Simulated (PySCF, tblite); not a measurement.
# CH2N−: changes of charge

Aim: compute the changes of charge of CH2N− (`C=[N-]`).

Programs: tblite 0.8.0 and PySCF 2.14.0, with routines of our own; each step states its level. All values are computed. Atoms count from 0.

### Step 1. The starting structure

4 atoms, charge -1, multiplicity 1; geometry from: start built from the parent or by distance geometry.

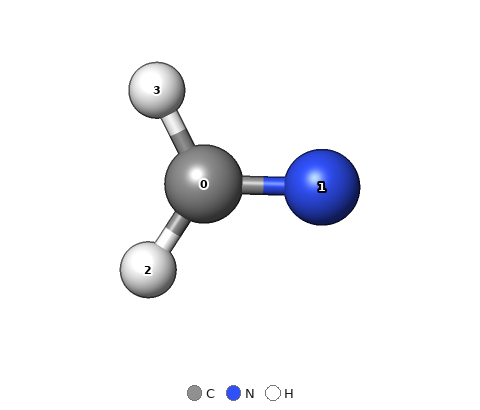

The starting geometry (carbon grey, nitrogen blue, hydrogen white).

### Step 2. Relaxing the molecule with GFN2-xTB

The job: settings as JSON, then the geometry in Å.

```
{"job": {"kind": "relax", "xc": "GFN2-xTB", "basis": "xTB"}, "charge": -1, "multiplicity": 1}
C     -0.035800    -0.005700    -0.005900
N      1.197600    -0.157100    -0.007900
H     -0.706700    -0.853000    -0.006200
H     -0.434700     1.025300    -0.025700
```

The run is started by

```
$ OMP_NUM_THREADS=1 python redox_run.py task.json out
```

This one command runs all jobs of the session in turn.

Log:

```text
step      E/eV     max force
  0    -167.13501    3.883
  1    -167.28286    3.733
  2    -167.41882    0.633
  3    -167.44357    0.333
  4    -167.44785    0.280
  5    -167.45163    0.186
  6    -167.45354    0.080
  7    -167.45388    0.026
  8    -167.45391    0.017
  9    -167.45392    0.017
 10    -167.45394    0.013
 11    -167.45395    0.006
```

Hardware: 1 thread of Arm Neoverse V2, shared host.

The steps of the relaxation:

| step | energy from step 0 (eV) | largest force (eV/Å) |
| --- | --- | --- |
| 0 | 0.0000 | 3.8830 |
| 1 | -0.1479 | 3.7328 |
| 2 | -0.2838 | 0.6328 |
| 3 | -0.3086 | 0.3335 |
| 4 | -0.3128 | 0.2804 |
| 5 | -0.3166 | 0.1860 |
| 6 | -0.3185 | 0.0799 |
| 7 | -0.3189 | 0.0262 |
| 8 | -0.3189 | 0.0171 |
| 9 | -0.3189 | 0.0171 |
| 10 | -0.3189 | 0.0125 |
| 11 | -0.3189 | 0.0062 |

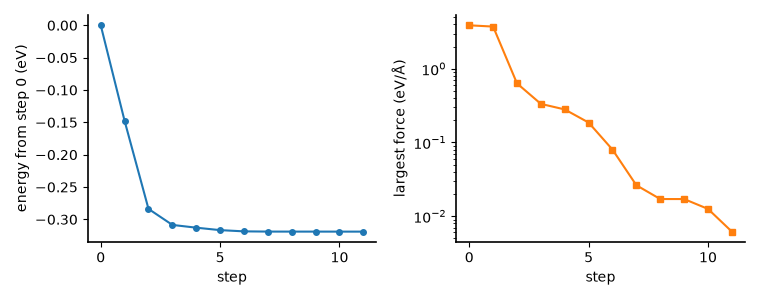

Energy and force, step by step.

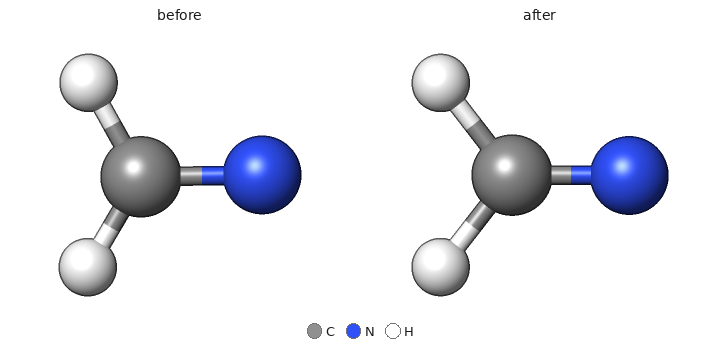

Before and after, at one scale.

Close pairs (by a distance rule), those that changed most:

| bond | before (Å) | after (Å) | change (Å) |
| --- | --- | --- | --- |
| C0–H2 | 1.081 | 1.199 | +0.118 |
| C0–H3 | 1.106 | 1.197 | +0.092 |
| C0–N1 | 1.243 | 1.202 | -0.040 |

The end geometry stands in the next job.

### Step 3. Infrared spectrum with GFN2-xTB

The job: settings as JSON, then the geometry in Å.

```
{"job": {"kind": "ir", "xc": "GFN2-xTB", "basis": "xTB"}, "charge": -1, "multiplicity": 1}
C      0.070230    -0.006333    -0.010914
N      1.260710    -0.174270    -0.005269
H     -0.787566    -0.843371    -0.005096
H     -0.522905     1.033521    -0.024428
```

Log:

```text
mode    cm-1     km/mol
  1     841.1   1555.08
  2     948.4     37.98
  3    1258.6    549.38
  4    1515.1    370.23
  5    1771.1    887.32
  6    2085.5    204.72
ZPE 50.362  H(298)-E 60.624  G(298)-E -4.635 kJ/mol  S 218.88 J/(mol K)
```

Hardware: 1 thread of Arm Neoverse V2, shared host.

Which atoms move in the most intense modes:

| cm⁻¹ | km/mol | atoms |
| --- | --- | --- |
| 841 | 1555.1 | H2 33 %, H3 33 %, C0 30 % |
| 948 | 38.0 | H3 34 %, H2 34 %, C0 29 % |
| 1259 | 549.4 | H2 47 %, H3 46 % |
| 1515 | 370.2 | H3 47 %, H2 47 % |
| 1771 | 887.3 | C0 45 %, N1 32 %, H3 12 %, H2 11 % |
| 2086 | 204.7 | H3 38 %, H2 38 %, N1 16 % |

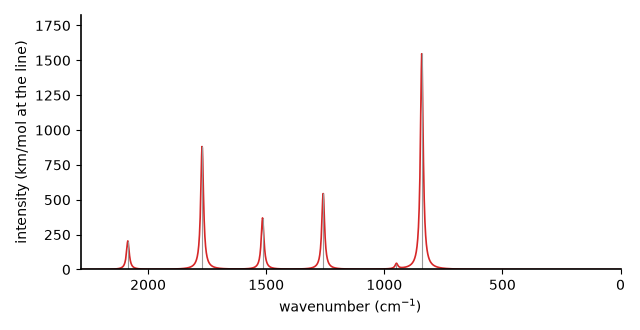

The infrared spectrum from these modes, unscaled. Lines are broadened to a width of 14 cm⁻¹ (Lorentzian).

### Step 4. Relaxing the molecule at PBE0-D3(BJ)/ma-def2-SVP

The job: settings as JSON, then the geometry in Å.

```
{"job": {"xc": "PBE0", "basis": "ma-def2-SVP", "d3": "d3bj", "grid": 1, "kind": "geom"}, "charge": -1, "multiplicity": 1}
C      0.070230    -0.006333    -0.010914
N      1.260710    -0.174270    -0.005269
H     -0.787566    -0.843371    -0.005096
H     -0.522905     1.033521    -0.024428
```

Log:

```text
step   0  E = -93.81132958  max force = 0.073301
step   1  E = -93.81409524  max force = 0.011510
step   2  E = -93.81447994  max force = 0.005266
step   3  E = -93.81449408  max force = 0.002021
step   4  E = -93.81450276  max force = 0.001053
step   5  E = -93.81450434  max force = 0.000036
optimisation converged
```

Run time: 2.1 s. Hardware: 1 thread of Arm Neoverse V2, shared host.

Step by step:

```csv
step,energy from step 0 (eV),largest force component (eV/Å)
0,0.0000,3.7693
1,-0.0753,0.5919
2,-0.0857,0.2708
3,-0.0861,0.1039
4,-0.0863,0.0541
5,-0.0864,0.0019
```

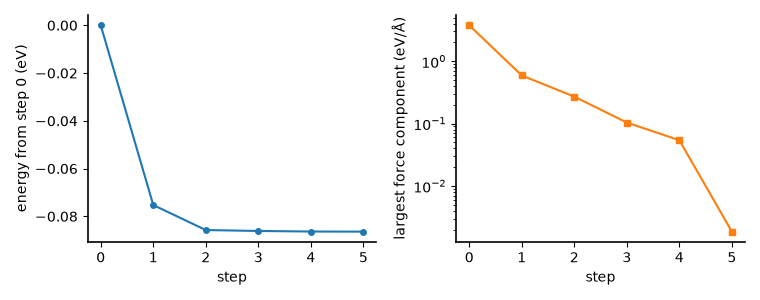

Energy and force, step by step.

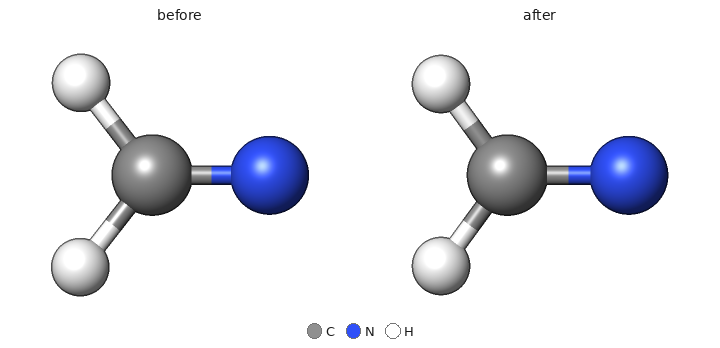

The geometry before (left) and after (right).

Distances of close pairs at the start and the end, largest changes first:

```
 bond  before (Å)  after (Å)  change (Å)
C0–H2       1.199      1.156      -0.042
C0–N1       1.202      1.244      +0.042
C0–H3       1.197      1.156      -0.041
```

The end geometry stands in the next job.

```
                         at the end point                  value
  point group (found at 0.08 Å tolerance)                    C2v
rotational constants (GHz, main isotopes)  286.9, 37.690, 33.314
```

### Step 5. Harmonic vibrations (CH2N−): PBE0-D3(BJ)/ma-def2-SVP

The job: settings as JSON, then the geometry in Å.

```
{"job": {"xc": "PBE0", "basis": "ma-def2-SVP", "d3": "d3bj", "grid": 2, "kind": "hessian"}, "charge": -1, "multiplicity": 1}
C      0.034225    -0.001675    -0.011352
N      1.265937    -0.174888    -0.004323
H     -0.767128    -0.819540    -0.172023
H     -0.512032     1.005910     0.141506
```

Log:

```text
coarse grid: 3392 points
cycle   1  E = -93.6925698412  dE =  6.211e-02  |g| = 6.015e-01  |ddm| = 2.042e+00
cycle   2  E = -92.3781618142  dE =  1.314e+00  |g| = 1.746e+00  |ddm| = 2.955e+01
cycle   3  E = -93.7899972458  dE = -1.412e+00  |g| = 2.106e-01  |ddm| = 2.953e+01
cycle   4  E = -93.8021731248  dE = -1.218e-02  |g| = 8.289e-02  |ddm| = 3.770e-01
cycle   5  E = -93.8041079843  dE = -1.935e-03  |g| = 1.884e-02  |ddm| = 1.172e-01
cycle   6  E = -93.8041918073  dE = -8.382e-05  |g| = 1.865e-03  |ddm| = 1.593e-02
cycle   7  E = -93.8041929586  dE = -1.151e-06  |g| = 2.571e-04  |ddm| = 3.465e-03
final grid: 32944 points
cycle   8  E = -93.8145042984  dE = -1.634e-06  |g| = 3.727e-03  |ddm| = 1.127e-02
cycle   9  E = -93.8144973611  dE =  6.937e-06  |g| = 6.465e-03  |ddm| = 1.329e-02
cycle  10  E = -93.8145079157  dE = -1.055e-05  |g| = 1.194e-03  |ddm| = 8.463e-03
cycle  11  E = -93.8145082699  dE = -3.542e-07  |g| = 6.107e-05  |ddm| = 1.124e-03
cycle  12  E = -93.8145082709  dE = -1.022e-09  |g| = 1.625e-05  |ddm| = 4.093e-04
cycle  13  E = -93.8145082710  dE = -1.177e-10  |g| = 1.245e-06  |ddm| = 2.028e-04
cycle  14  E = -93.8145082710  dE = -5.826e-12  |g| = 4.016e-07  |ddm| = 7.329e-05
converged SCF energy = -93.8145082710

mode    cm-1
  1     995.1
  2    1143.2
  3    1484.7
  4    1735.1
  5    2287.3
  6    2527.1
ZPE 60.845  H(298)-E 70.934  G(298)-E 5.841 kJ/mol  S 218.32 J/(mol K)
```

It took 5.5 s on 1 thread of Arm Neoverse V2, shared host; peak memory 0.52 GiB.

Zero-point energy 60.84 kJ/mol (xTB gave 50.36).

### Step 6. Single point (CH2N−): B3LYP-D3(BJ)/ma-def2-TZVP

Geometry: PBE0-D3(BJ)/ma-def2-SVP.

The job: settings as JSON, then the geometry in Å.

```
{"job": {"kind": "sp", "xc": "B3LYP", "basis": "ma-def2-TZVP", "d3": "d3bj", "grid": 2}, "charge": -1, "multiplicity": 1}
C      0.034225    -0.001675    -0.011352
N      1.265937    -0.174888    -0.004323
H     -0.767128    -0.819540    -0.172023
H     -0.512032     1.005910     0.141506
```

Log:

```text
coarse grid: 3392 points
cycle   1  E = -93.9138253119  dE =  8.883e-02  |g| = 6.643e-01  |ddm| = 1.494e+00
cycle   2  E = -92.2126876118  dE =  1.701e+00  |g| = 2.051e+00  |ddm| = 1.831e+01
cycle   3  E = -94.0360242603  dE = -1.823e+00  |g| = 1.563e-01  |ddm| = 1.830e+01
cycle   4  E = -94.0443723692  dE = -8.348e-03  |g| = 6.976e-02  |ddm| = 6.277e-01
cycle   5  E = -94.0453549594  dE = -9.826e-04  |g| = 2.940e-02  |ddm| = 9.857e-02
cycle   6  E = -94.0455928691  dE = -2.379e-04  |g| = 5.183e-03  |ddm| = 3.227e-02
cycle   7  E = -94.0456008794  dE = -8.010e-06  |g| = 1.496e-03  |ddm| = 1.359e-02
final grid: 32944 points
cycle   8  E = -94.0431991545  dE = -5.207e-06  |g| = 2.297e-03  |ddm| = 2.706e-02
cycle   9  E = -94.0431950150  dE =  4.140e-06  |g| = 4.872e-03  |ddm| = 7.588e-03
cycle  10  E = -94.0432003080  dE = -5.293e-06  |g| = 6.887e-04  |ddm| = 5.271e-03
cycle  11  E = -94.0432004167  dE = -1.087e-07  |g| = 1.984e-04  |ddm| = 1.730e-03
cycle  12  E = -94.0432004282  dE = -1.153e-08  |g| = 2.177e-05  |ddm| = 6.263e-04
cycle  13  E = -94.0432004285  dE = -3.117e-10  |g| = 3.445e-06  |ddm| = 3.178e-04
converged SCF energy = -94.0432004285
```

Run time: 0.72 s. Hardware: 1 thread of Arm Neoverse V2, shared host.

### Step 7. Single point (CH2N radical): B3LYP-D3(BJ)/ma-def2-TZVP

Geometry: PBE0-D3(BJ)/ma-def2-SVP, that of another charge or spin state.

The job: settings as JSON, then the geometry in Å.

```
{"job": {"kind": "sp", "xc": "B3LYP", "basis": "ma-def2-TZVP", "d3": "d3bj", "grid": 2}, "charge": 0, "multiplicity": 2}
C      0.034225    -0.001675    -0.011352
N      1.265937    -0.174888    -0.004323
H     -0.767128    -0.819540    -0.172023
H     -0.512032     1.005910     0.141506
```

Log:

```text
final grid: 32944 points
cycle   1  E = -93.8446952246  dE =  1.041e-01  |g| = 6.309e-01  |ddm| = 8.546e-01
cycle   2  E = -93.2945071484  dE =  5.502e-01  |g| = 1.146e+00  |ddm| = 1.960e+00
cycle   3  E = -94.0126997800  dE = -7.182e-01  |g| = 1.155e-01  |ddm| = 1.718e+00
cycle   4  E = -94.0179294405  dE = -5.230e-03  |g| = 6.325e-02  |ddm| = 9.552e-02
cycle   5  E = -94.0199206982  dE = -1.991e-03  |g| = 9.449e-03  |ddm| = 3.870e-02
cycle   6  E = -94.0199954979  dE = -7.480e-05  |g| = 2.414e-03  |ddm| = 1.243e-02
cycle   7  E = -94.0200115752  dE = -1.608e-05  |g| = 1.052e-03  |ddm| = 5.351e-03
cycle   8  E = -94.0200160209  dE = -4.446e-06  |g| = 4.227e-04  |ddm| = 2.932e-03
cycle   9  E = -94.0200167877  dE = -7.668e-07  |g| = 8.519e-05  |ddm| = 1.545e-03
cycle  10  E = -94.0200168080  dE = -2.034e-08  |g| = 3.141e-05  |ddm| = 2.502e-04
cycle  11  E = -94.0200168092  dE = -1.193e-09  |g| = 3.942e-06  |ddm| = 5.633e-05
converged SCF energy = -94.0200168092
```

Wall time 1.6 s (1 thread of Arm Neoverse V2, shared host).

### Step 8. Optimising the geometry with GFN2-xTB

This step treats CH2N radical, labelled `C=[N]` (the label fixes atoms and charge, not where charge and spin sit).

The job: settings as JSON, then the geometry in Å.

```
{"job": {"kind": "relax", "xc": "GFN2-xTB", "basis": "xTB"}, "charge": 0, "multiplicity": 2}
C      0.050500    -0.007800    -0.016600
N      1.255200    -0.166200    -0.027300
H     -0.749700    -0.827200    -0.168800
H     -0.514500     1.020500     0.120900
```

Log:

```text
step      E/eV     max force
  0    -161.96902    1.755
  1    -162.05393    1.119
  2    -162.09387    0.587
  3    -162.09952    0.356
  4    -162.09998    0.252
  5    -162.10043    0.060
  6    -162.10060    0.052
  7    -162.10086    0.043
  8    -162.10089    0.016
  9    -162.10089    0.006
```

Along the way:

```csv
step,energy from step 0 (eV),largest force (eV/Å)
0,0.0000,1.7547
1,-0.0849,1.1189
2,-0.1249,0.5865
3,-0.1305,0.3563
4,-0.1310,0.2525
5,-0.1314,0.0597
6,-0.1316,0.0522
7,-0.1318,0.0433
8,-0.1319,0.0161
9,-0.1319,0.0064
```

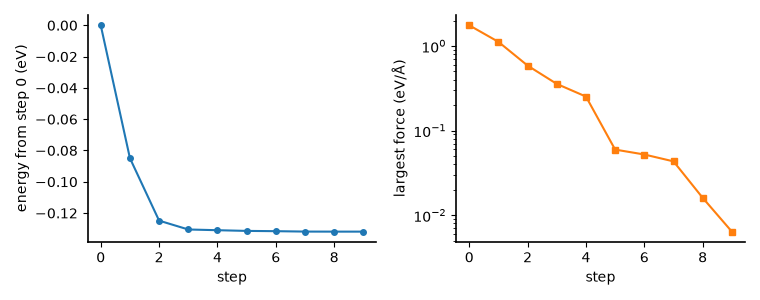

Energy and largest force along the relaxation.

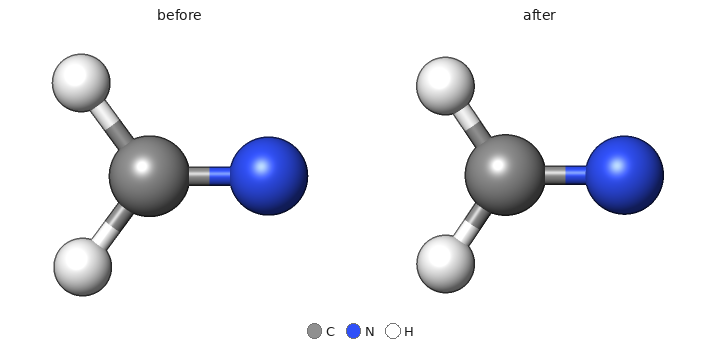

The geometry before (left) and after (right).

Close pairs (by a distance rule), those that changed most:

```csv
bond,before (Å),after (Å),change (Å)
C0–H3,1.181,1.097,-0.084
C0–H2,1.155,1.097,-0.058
C0–N1,1.215,1.214,-0.002
```

The end geometry stands in the next job.

### Step 9. Vibrational analysis with GFN2-xTB

The job: settings as JSON, then the geometry in Å.

```
{"job": {"kind": "ir", "xc": "GFN2-xTB", "basis": "xTB"}, "charge": 0, "multiplicity": 2}
C      0.012914     0.004662    -0.023412
N      1.215683    -0.157179    -0.024109
H     -0.713351    -0.806019    -0.162215
H     -0.473775     0.977889     0.117835
```

Log:

```text
mode    cm-1     km/mol
  1     850.8      1.40
  2     938.7     25.80
  3    1295.1     17.59
  4    1853.9      1.02
  5    2779.7      4.48
  6    2845.2      5.04
ZPE 63.183  H(298)-E 73.425  G(298)-E 6.654 kJ/mol  S 223.95 J/(mol K)
```

The strongest bands and the atoms that carry them (share of the mass-weighted mode):

```
cm⁻¹  km/mol                      atoms
 851     1.4  H2 35 %, H3 35 %, C0 21 %
 939    25.8  H3 35 %, H2 35 %, C0 27 %
1295    17.6           H2 47 %, H3 47 %
1854     1.0           C0 50 %, N1 48 %
2780     4.5           H3 46 %, H2 45 %
2845     5.0           H2 48 %, H3 48 %
```

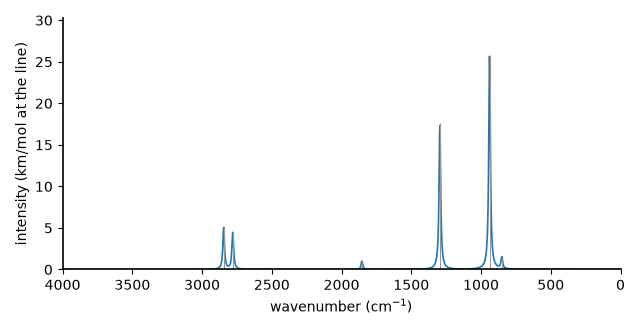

The infrared spectrum from these modes, unscaled. Lines are broadened to a width of 14 cm⁻¹ (Lorentzian).

### Step 10. Relaxing the molecule at PBE0-D3(BJ)/ma-def2-SVP

This step treats CH2N radical, labelled `C=[N]` (the label fixes atoms and charge, not where charge and spin sit).

The job: settings as JSON, then the geometry in Å.

```
{"job": {"xc": "PBE0", "basis": "ma-def2-SVP", "d3": "d3bj", "grid": 1, "kind": "geom"}, "charge": 0, "multiplicity": 2}
C      0.012914     0.004662    -0.023412
N      1.215683    -0.157179    -0.024109
H     -0.713351    -0.806019    -0.162215
H     -0.473775     0.977889     0.117835
```

Log:

```text
step   0  E = -93.79918044  max force = 0.044222
step   1  E = -93.80097883  max force = 0.001250
step   2  E = -93.80098893  max force = 0.000210
optimisation converged
```

Run time: 1.6 s. Hardware: 1 thread of Arm Neoverse V2, shared host.

Step by step:

| step | energy from step 0 (eV) | largest force component (eV/Å) |
| --- | --- | --- |
| 0 | 0.0000 | 2.2740 |
| 1 | -0.0489 | 0.0643 |
| 2 | -0.0492 | 0.0108 |

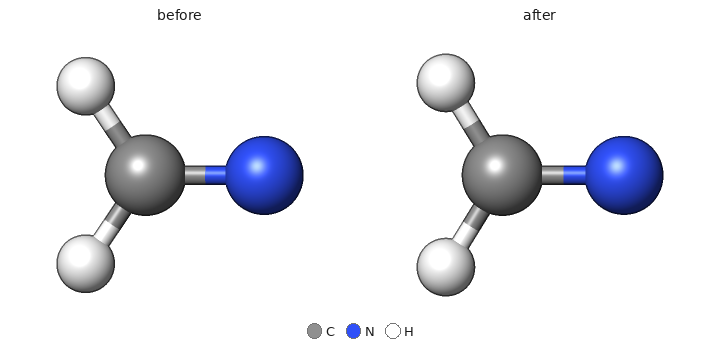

The geometry before (left) and after (right).

Close pairs (by a distance rule), those that changed most:

```csv
bond,before (Å),after (Å),change (Å)
C0–N1,1.214,1.242,+0.029
C0–H2,1.097,1.109,+0.011
C0–H3,1.097,1.109,+0.011
```

The final coordinates are the input of the step that follows.

```csv
at the end point,value
point group (found at 0.08 Å tolerance),C2v
"rotational constants (GHz, main isotopes)","280.7, 39.205, 34.401"
dipole moment (D),2.58
⟨S²⟩,0.763
```

### Step 11. Harmonic vibrations (CH₂N radical, C=[N]): PBE0-D3(BJ)/ma-def2-SVP

The job: settings as JSON, then the geometry in Å.

```
{"job": {"xc": "PBE0", "basis": "ma-def2-SVP", "d3": "d3bj", "grid": 2, "kind": "hessian"}, "charge": 0, "multiplicity": 2}
C     -0.010625     0.007473    -0.022821
N      1.220827    -0.157140    -0.023938
H     -0.708874    -0.841190    -0.168030
H     -0.460985     1.009770     0.123506
```

Log:

```text
coarse grid: 3392 points
cycle   1  E = -93.7734854615  dE =  2.581e-02  |g| = 1.366e-01  |ddm| = 1.435e+00
cycle   2  E = -93.7628496146  dE =  1.064e-02  |g| = 2.314e-01  |ddm| = 4.696e-01
cycle   3  E = -93.7899749083  dE = -2.713e-02  |g| = 2.513e-02  |ddm| = 2.392e-01
cycle   4  E = -93.7904880821  dE = -5.132e-04  |g| = 1.201e-02  |ddm| = 5.035e-02
cycle   5  E = -93.7906384130  dE = -1.503e-04  |g| = 5.473e-03  |ddm| = 1.829e-02
cycle   6  E = -93.7906895618  dE = -5.115e-05  |g| = 2.301e-03  |ddm| = 9.550e-03
cycle   7  E = -93.7907189336  dE = -2.937e-05  |g| = 7.415e-04  |ddm| = 1.148e-02
cycle   8  E = -93.7907219174  dE = -2.984e-06  |g| = 1.410e-04  |ddm| = 4.484e-03
final grid: 32944 points
cycle   9  E = -93.8009926992  dE = -5.614e-06  |g| = 1.934e-03  |ddm| = 6.938e-03
cycle  10  E = -93.8009927290  dE = -2.983e-08  |g| = 2.014e-03  |ddm| = 4.260e-03
cycle  11  E = -93.8009947698  dE = -2.041e-06  |g| = 5.711e-04  |ddm| = 2.362e-03
cycle  12  E = -93.8009949282  dE = -1.585e-07  |g| = 7.405e-05  |ddm| = 4.915e-04
cycle  13  E = -93.8009949359  dE = -7.707e-09  |g| = 2.836e-05  |ddm| = 1.306e-04
cycle  14  E = -93.8009949391  dE = -3.193e-09  |g| = 1.372e-05  |ddm| = 1.009e-04
cycle  15  E = -93.8009949401  dE = -9.294e-10  |g| = 3.441e-06  |ddm| = 7.048e-05
cycle  16  E = -93.8009949401  dE = -5.933e-11  |g| = 5.876e-07  |ddm| = 1.972e-05
converged SCF energy = -93.8009949401

mode    cm-1
  1     924.9
  2     990.2
  3    1356.0
  4    1769.4
  5    3000.0
  6    3078.9
ZPE 66.509  H(298)-E 76.682  G(298)-E 9.827 kJ/mol  S 224.23 J/(mol K)
```

Wall time 11 s (1 thread of Arm Neoverse V2, shared host); peak memory 0.59 GiB.

Zero-point energy 66.51 kJ/mol (xTB gave 63.18).

### Step 12. Single point (CH₂N−): B3LYP-D3(BJ)/ma-def2-TZVP

Geometry: PBE0-D3(BJ)/ma-def2-SVP, that of another charge or spin state.

The job: settings as JSON, then the geometry in Å.

```
{"job": {"kind": "sp", "xc": "B3LYP", "basis": "ma-def2-TZVP", "d3": "d3bj", "grid": 2}, "charge": -1, "multiplicity": 1}
C     -0.010625     0.007473    -0.022821
N      1.220827    -0.157140    -0.023938
H     -0.708874    -0.841190    -0.168030
H     -0.460985     1.009770     0.123506
```

Log:

```text
coarse grid: 3392 points
cycle   1  E = -93.9052165851  dE =  1.397e-01  |g| = 6.770e-01  |ddm| = 1.505e+00
cycle   2  E = -92.0743939760  dE =  1.831e+00  |g| = 2.135e+00  |ddm| = 2.089e+01
cycle   3  E = -94.0336464662  dE = -1.959e+00  |g| = 1.497e-01  |ddm| = 2.089e+01
cycle   4  E = -94.0404163106  dE = -6.770e-03  |g| = 9.565e-02  |ddm| = 7.039e-01
cycle   5  E = -94.0424146283  dE = -1.998e-03  |g| = 2.778e-02  |ddm| = 1.168e-01
cycle   6  E = -94.0426358401  dE = -2.212e-04  |g| = 6.174e-03  |ddm| = 4.427e-02
cycle   7  E = -94.0426473848  dE = -1.154e-05  |g| = 1.653e-03  |ddm| = 1.952e-02
cycle   8  E = -94.0426485188  dE = -1.134e-06  |g| = 2.519e-04  |ddm| = 1.103e-02
final grid: 32944 points
cycle   9  E = -94.0402847442  dE = -7.801e-06  |g| = 2.749e-03  |ddm| = 2.961e-02
cycle  10  E = -94.0402813450  dE =  3.399e-06  |g| = 4.479e-03  |ddm| = 1.528e-02
cycle  11  E = -94.0402863038  dE = -4.959e-06  |g| = 1.172e-03  |ddm| = 1.050e-02
cycle  12  E = -94.0402866052  dE = -3.013e-07  |g| = 1.631e-04  |ddm| = 1.411e-03
cycle  13  E = -94.0402866127  dE = -7.550e-09  |g| = 1.335e-05  |ddm| = 6.749e-04
converged SCF energy = -94.0402866127
```

It took 0.67 s on 1 thread of Arm Neoverse V2, shared host.

(Continued in part 2 of 3.)
